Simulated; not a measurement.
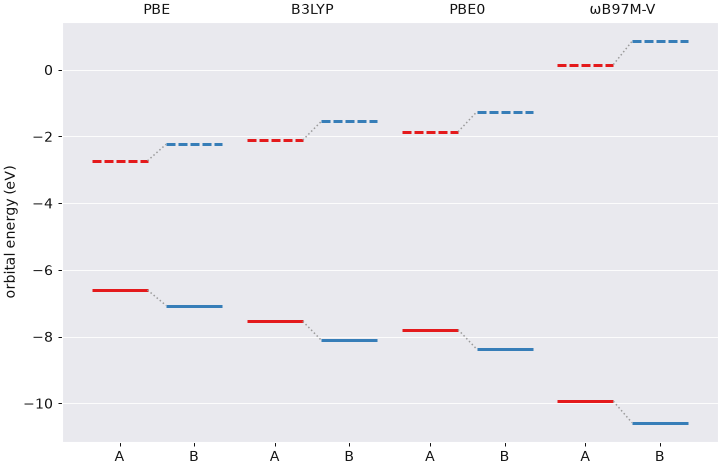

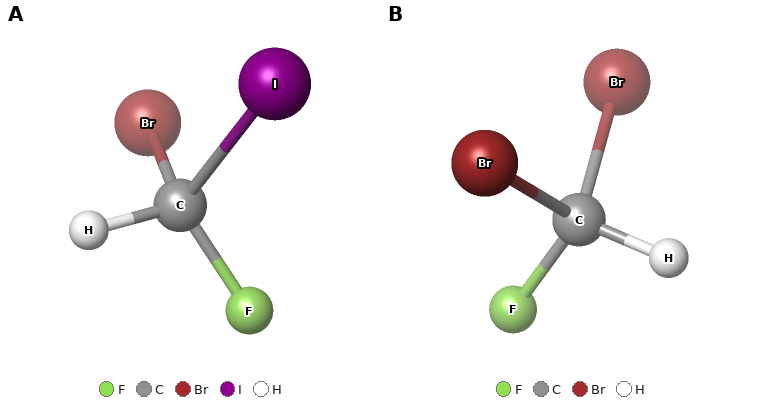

One change: A, CHBrFI (SMILES F[C@H](Br)I), becomes B, CHBr₂F (SMILES FC(Br)Br). I on C is replaced by Br. HOMO (solid) and LUMO (dashed) computed in def2-TZVPP at PBE0-D4/def2-TZVP geometries, both minima by their frequencies, gas phase. Empty levels above zero depend strongly on the basis.

Question: What does the change do to HOMO and LUMO?

Answer: PBE: the HOMO falls by 0.47 eV, the LUMO rises by 0.50 eV, and the separation goes from 3.87 to 4.84 eV. B3LYP: the HOMO falls by 0.57 eV, the LUMO rises by 0.57 eV, and the separation goes from 5.43 to 6.57 eV. PBE0: the HOMO falls by 0.59 eV, the LUMO rises by 0.59 eV, and the separation goes from 5.93 to 7.11 eV. ωB97M-V: the HOMO falls by 0.64 eV, the LUMO rises by 0.70 eV, and the separation goes from 10.09 to 11.43 eV.

Question: Do the functionals agree on the effect?

Answer: They agree on the direction for both levels; the HOMO shift lies between −0.64 and −0.47 eV and the LUMO shift between 0.50 and 0.70 eV, while the separations themselves differ by up to 6.6 eV between functionals.

Known limits of this run: core potentials past krypton; spin-orbit coupling is left out, and with I it can shift these values.
